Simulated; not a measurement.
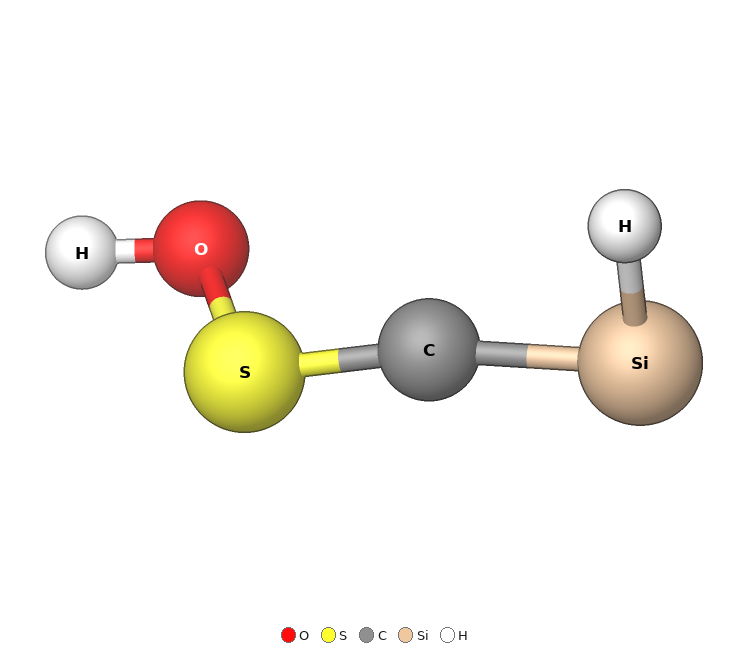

Rendered structure (ball-and-stick style).

Question: Count the atoms of each element.

Answer: CH2OSSi, 6 atoms: 1 carbon, 2 hydrogen, 1 oxygen, 1 sulfur and 1 silicon.

Question: How many atoms are distinct by symmetry?

Answer: 6: 1 O, 1 S, 1 C, 1 Si, 1 H, 1 H.

Question: Count the bonded pairs by element.

Answer: 1 O–S, 1 C–S, 1 O–H, 1 C–Si, 1 Si–H. Sticks follow a distance rule.

Question: What is the point group of this geometry?

Answer: C1.

More results for the same structure follow; atom numbers are the same in all pictures, views and colours differ. The computed structure is the end point of a PBE0-D4/def2-TZVP optimisation. No frequency run is at hand to confirm it as a minimum.

**Shape**

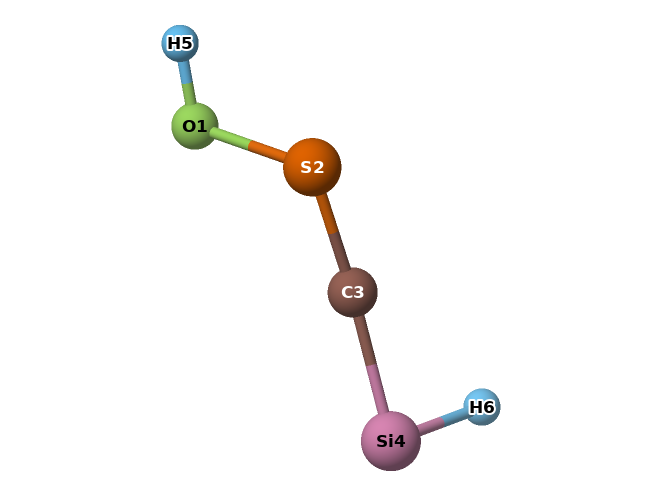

No frequency run is at hand to confirm it as a minimum.

Give these bond angles: S2–O1–H5, O1–S2–C3, S2–C3–Si4, C3–Si4–H6.

```csv
angle,degrees
S2–O1–H5,106.5
O1–S2–C3,108.8
S2–C3–Si4,169.4
C3–Si4–H6,90.5
```

**Electronic properties**

No frequency run is at hand to confirm it as a minimum. Properties computed with RKS PBE0-D4/def2-TZVPP.

Computed properties:

- HOMO energy (Kohn–Sham orbital): −6.80 eV
- LUMO energy (Kohn–Sham orbital): −2.14 eV
- HOMO–LUMO gap: 4.67 eV

**Dipole moment**

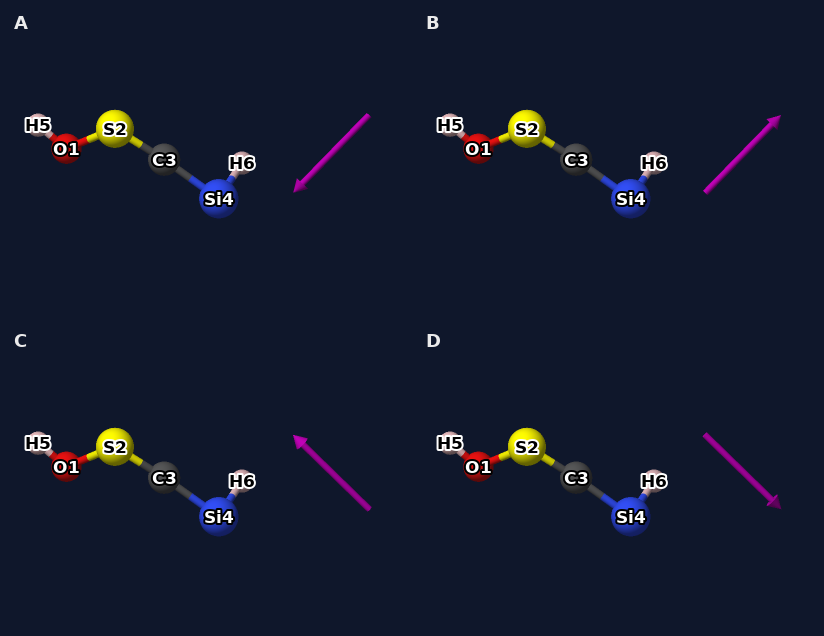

The same molecule four times, each with an arrow. No frequency run is at hand to confirm it as a minimum. Properties computed with RKS PBE0-D4/def2-TZVP.

Question: Which arrow points along the dipole moment, from the negative to the positive end?

Answer: C. The dipole moment is 2.37 D; it points from the side of Si4, H6 to the side of H5 (the outermost atoms at the two ends).

**Charges**

The questions are on Mulliken charges. No frequency run is at hand to confirm it as a minimum. Level of theory: RKS PBE0-D4/def2-TZVP.

Question: Which atom carries the highest charge (most positive or least negative)?

Answer: H5 (0.31 e).

Question: And the lowest?

Answer: O1 (−0.40 e).

List the Mulliken charges.

```csv
atom,value (e)
O1,−0.40
S2,0.19
C3,−0.15
Si4,0.04
H5,0.31
H6,0.00
```

Mulliken values depend strongly on the basis set and can even reverse the polarity of a bond.

Wall times with 6 atoms in the input: PBE0-D4/def2-TZVPP, 2.3 s; PBE0-D4/def2-TZVP, 35 s. They ran on 2 threads of Arm Neoverse V2. Launch command: `dft run in.yaml --threads 2 --pin off --events-out ev --progress --plain --max-ram 4352MiB`. Each time covers all that its run computed. The hosts were shared, so the times are rough. The program was a development build.
